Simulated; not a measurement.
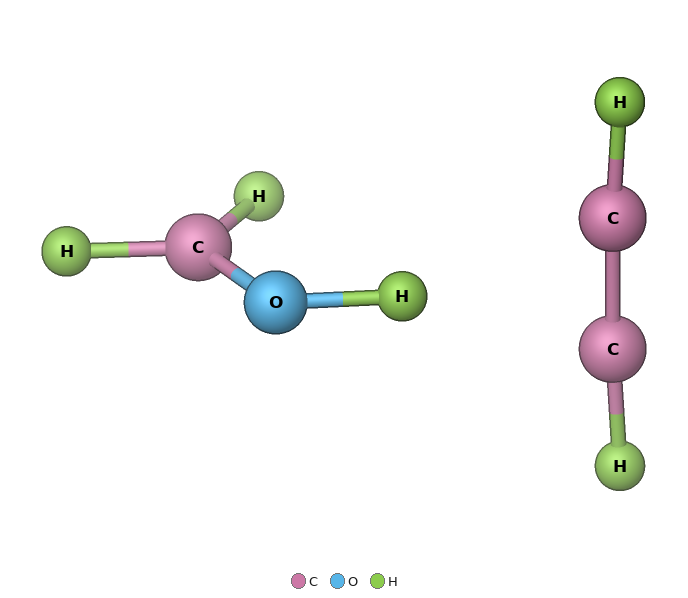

Depth is shown by fading: the farther an atom, the more it takes the colour of the background. Charge +1, singlet. The geometry was computed by an optimisation with PBE0-D4/def2-TZVP. No frequency run is at hand to confirm it as a minimum.

Which symmetry elements does this geometry have?

It has 1 mirror plane, so the point group is Cs. The group has 2 operations. The geometry is achiral, and symmetry allows a dipole moment.

The PBE0-D4/def2-TZVP run behind this (9 atoms in its input) took 27 s of wall time on 2 threads of Arm Neoverse V2. The host was shared, so the time is rough. The program was a development build.
